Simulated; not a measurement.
# States layer by layer in B/W(110)

The density of states of B/W(110), projected onto the atoms of each layer (LDA, 6 × 6 k-points in the plane). Symbols along the top name the layers, the dashed line is the Fermi level. The brightest or darkest 1 % of values share one colour.

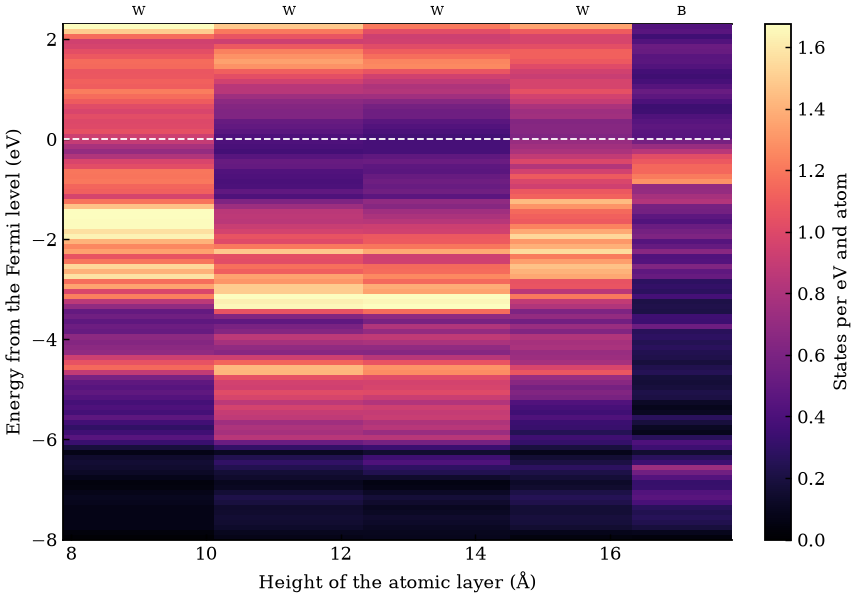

Within 1 eV of the Fermi level the W layer at 9.0 Å has the most states, 1.02 per eV and atom, and the W layers at 11.2 and 13.4 Å the fewest, 0.51. There is one B atom to 28.2 Å² of surface. B sits on the upper face alone. The lower face is bare. Only some of the empty bands were computed, so the map stops below the last of them and may lack states near its top. Spin–orbit coupling is left out.

Run time: 17 min on 4 threads of Arm Neoverse N1, shared host (relaxation of atoms and DOS, LDA, BW16, 17 atoms, k-mesh 6×6×1, cutoff 420 eV).
